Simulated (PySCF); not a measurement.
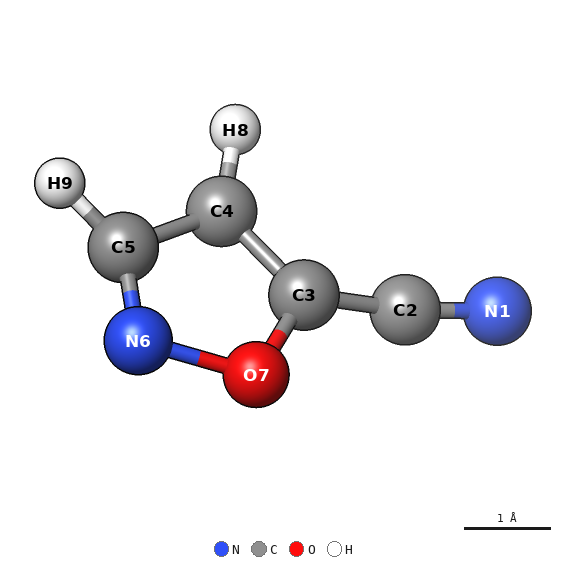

Numbered structure. Geometry: a frame of a GFN2-xTB molecular-dynamics simulation, not a minimum.

Give the bond lengths.

| bond | length (Å) | order |
| --- | --- | --- |
| N1–C2 | 1.175 | triple |
| C2–C3 | 1.363 | single |
| C3–C4 | 1.425 | aromatic |
| C3–O7 | 1.341 | aromatic |
| C4–C5 | 1.480 | aromatic |
| C4–H8 | 1.077 | single |
| C5–N6 | 1.256 | aromatic |
| C5–H9 | 1.054 | single |
| N6–O7 | 1.450 | aromatic |

Time and hardware: the PBE0/pcSseg-1 NMR shielding run behind this (9 atoms in its input) needed 24 s of wall time on one thread (processor not recorded).
